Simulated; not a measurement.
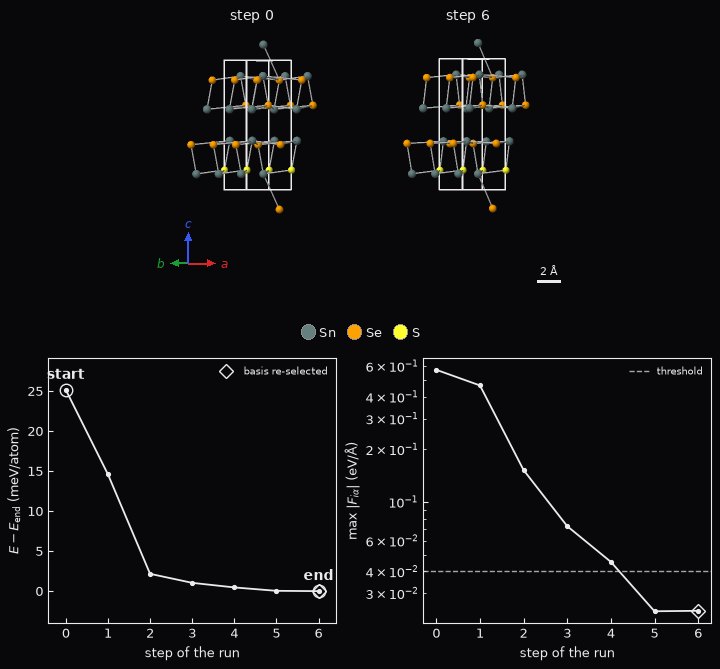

First and last geometry of a relaxation of crystalline Sn$_{4}$Se$_{3}$S (a generated structure, set up in Pm) (coarse preliminary run), with the history of the run. A ball-and-stick model of the cell of the calculation, seen from a free direction.

Level of theory: DFT PBE, scalar-relativistic, plane waves, PAW.

The input:
```yaml
crystal:
  lattice:
    - [4.65055678, 0.0, 0.0]
    - [0.0, 4.05964014, 0.0]
    - [0.0, 0.0, 11.68794191]
  atoms:
    - { symbol: Sn, position: [0.86953983, 0.5, 0.62163275] }
    - { symbol: Sn, position: [0.13046017, 0.0, 0.37836725] }
    - { symbol: Sn, position: [0.36953983, 0.0, 0.87836725] }
    - { symbol: Sn, position: [0.63046017, 0.5, 0.12163275] }
    - { symbol: Se, position: [0.51059681, 0.5, 0.34749746] }
    - { symbol: Se, position: [0.48940319, 0.0, 0.65250254] }
    - { symbol: Se, position: [0.98940319, 0.5, 0.84749746] }
    - { symbol: S, position: [0.01059681, 0.0, 0.15250254] }
basis:
  ecutwfc: 420
kpoints:
  mp_grid: { grid: [4, 4, 2] }
hamiltonian:
  xc: pbe
scf:
  occupations: { method: gaussian, width: 0.1 }
  lower_state_search: "off"
output:
  forces: true
  stress: true
  eigenvalues: true
relax:
  adjacent_minimum: "off"
  f_tol: 0.04
  max_steps: 70
  cell: { stress_tol: 0.4 }
```

Run as
```bash
dft run input.yaml --threads 4 --pin off --max-ram 8192MiB --backend cpu --events-out ev --progress --plain --runs-dir out
```

**Did the run converge, and what did it change?**

It converged. Sn2 moves most relative to the cell: 0.18 Å roughly along [−3 0 −1]. Largest moves by element: Sn 0.18 Å, Se 0.12 Å, S 0.04 Å. Cell: a 4.651 → 4.469 Å (−3.9 %), b 4.060 → 4.190 Å (+3.2 %), c 11.688 → 11.825 Å (+1.2 %). Volume +0.3 %. Some distances before and after: Sn2–Se5 3.544 → 3.334 Å, Sn1–Se6 3.544 → 3.353 Å, Sn4–Se7 3.613 → 3.487 Å, Sn1–Se6 (another image) 2.716 → 2.821 Å. Among the angles between lasting bonds that change: Sn1–Se7–Sn3 105.3° → 100.5°, Sn4–S8–Sn4 96.7° → 100.8°, S8–Sn4–S8 96.7° → 100.8°. The space group stays Pm (No. 6). After 5 accepted moves (6 points after the start) the energy has fallen by 25.1 meV per atom. The largest force component goes from 0.57 to 0.024 eV/Å. The pressure goes from 2.24 to 0.04 GPa. At 1 point the geometry stayed and the basis and grid were re-selected for the new cell (energy shift of less than 0.05 meV per atom at most each time). The run took 75 s on 4 threads of Intel(R) Xeon(R) Processor @ 2.50GHz (Skylake/Cascade Lake), on a shared host, peak memory 0.79 GiB.

```tsv
step	E − E(0), meV/atom	largest force component, eV/Å	pressure, GPa	volume, Å³/atom	note
0	0.00	0.5718	2.24	27.583	
1	-10.56	0.4653	-1.56	28.430	
2	-22.98	0.1524	-0.43	28.101	
3	-24.11	0.0727	0.08	27.786	
4	-24.68	0.0454	0.13	27.665	
5	-25.11	0.0237	0.04	27.677	
6	-25.15	0.0238	0.04	27.677	same geometry, new basis
```

Limits of the set-up: without a dispersion correction the spacing of layers or molecules that only dispersion holds together is unreliable.
